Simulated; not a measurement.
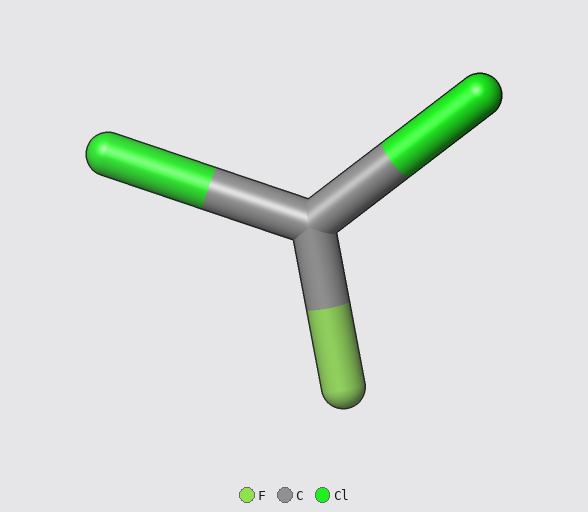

Charge +1, singlet. The geometry was computed by an optimisation with PBE0-D4/def2-TZVP. No frequency run is at hand to confirm it as a minimum. Method: RKS PBE0-D4/def2-TZVPP.

Computed properties:

The species is CCl2F(+).
- HOMO energy (Kohn–Sham orbital): −16.45 eV
- LUMO energy (Kohn–Sham orbital): −10.07 eV
- HOMO–LUMO gap: 6.38 eV

Run time: the PBE0-D4/def2-TZVPP run behind this (4 atoms in its input) took 2.2 s (wall time) on 2 threads of Arm Neoverse V1. The host was shared with other jobs. The program was a development build.
